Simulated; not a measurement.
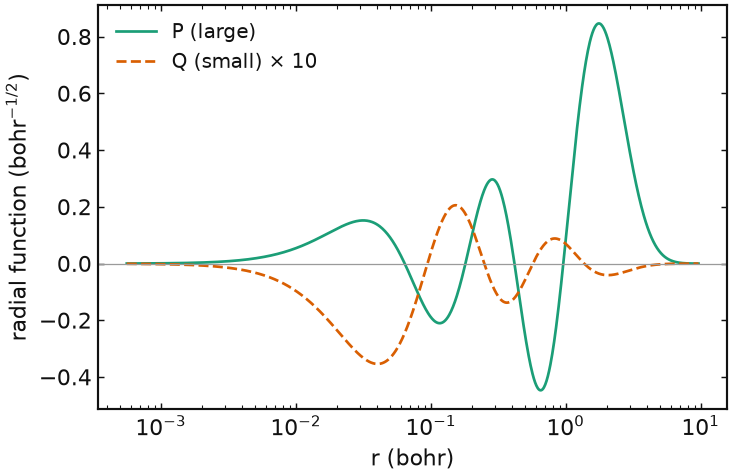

The Th²⁺ ion in the configuration [Rn] 5f1 6d1 (5f5/2: 1, 6d3/2: 1). Level of theory: Dirac Kohn-Sham, PBEsol, spin-unpolarised, spherical densities, point nucleus. Computed with the in-house radial solver.

The plot shows the large and small radial components of one occupied spinor.

> Which spinor (n, l, j) is it?

It is 6p3/2. The spinor has κ = −2: the large component has l = 1 and 4 radial nodes (r = 0.0640, 0.180, 0.416 and 0.956 bohr), the small one has l = 2. The small component carries 0.016 % of the norm; ⟨r⟩ = 1.97 bohr and the eigenvalue is −31.9 eV. The nodes of P give n − l − 1 and its extent picks the shell; Q has as many nodes as P for κ < 0 and one more for κ > 0.

Timing: the run behind this needed 0.25 s (wall time) on one thread (processor not recorded).
